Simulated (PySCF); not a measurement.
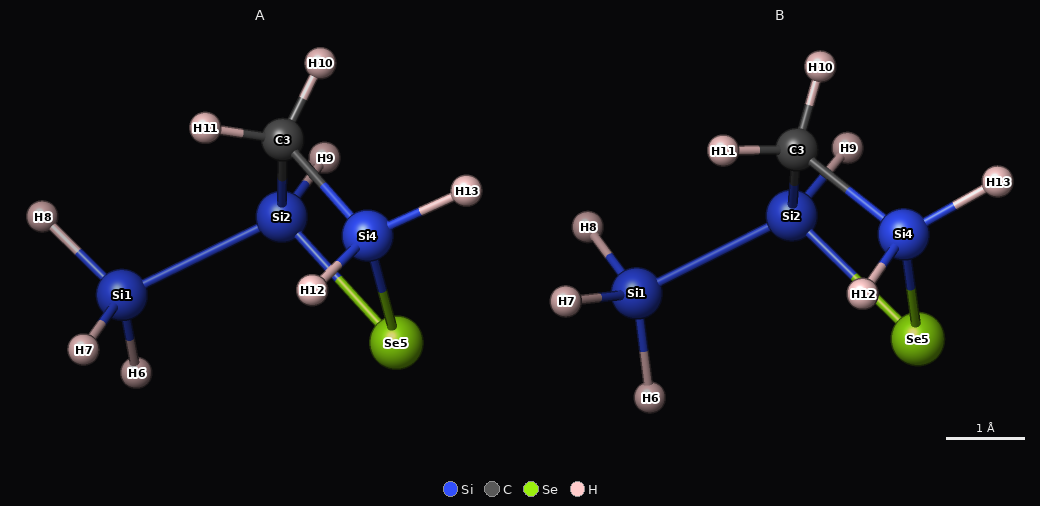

Two geometries of CH$_{8}$SeSi$_{3}$, drawn at one scale. One is the start of a relaxation, the other its converged end. Style: ball-and-stick. Shown from a free direction.

All numbers below come from PBE0-D3(BJ)/def2-SVP geometry optimisation, gas phase in PySCF. 

Question: Which geometry has the lower energy?

Answer: Structure A is the relaxed one. The start comes from GFN2-xTB. Its atoms were then displaced at random by about 0.01 Å. The largest move after the best rigid fit is that of H7, 0.81 Å. By element the largest moves are H 0.81 Å, Si 0.21 Å, C 0.18 Å, Se 0.06 Å. Near-neighbour distances that change, for instance: Si4–H13 1.407 → 1.494 Å, Si2–Se5 2.374 → 2.311 Å, C3–Si4 1.951 → 1.893 Å, Si1–H7 1.443 → 1.496 Å. Bond angles that change, for instance: Si1–Si2–H9 120.1° → 111.7°, Se5–Si2–H9 104.8° → 111.8°, H12–Si4–H13 115.4° → 108.6°. Among other motions, torsion angles change about Si1–Si2 by about 30°. The energy falls by 8.93 kcal/mol in 15 geometry steps. The run took 2.9 min on 1 thread of Arm Neoverse V1, with other jobs on the host.
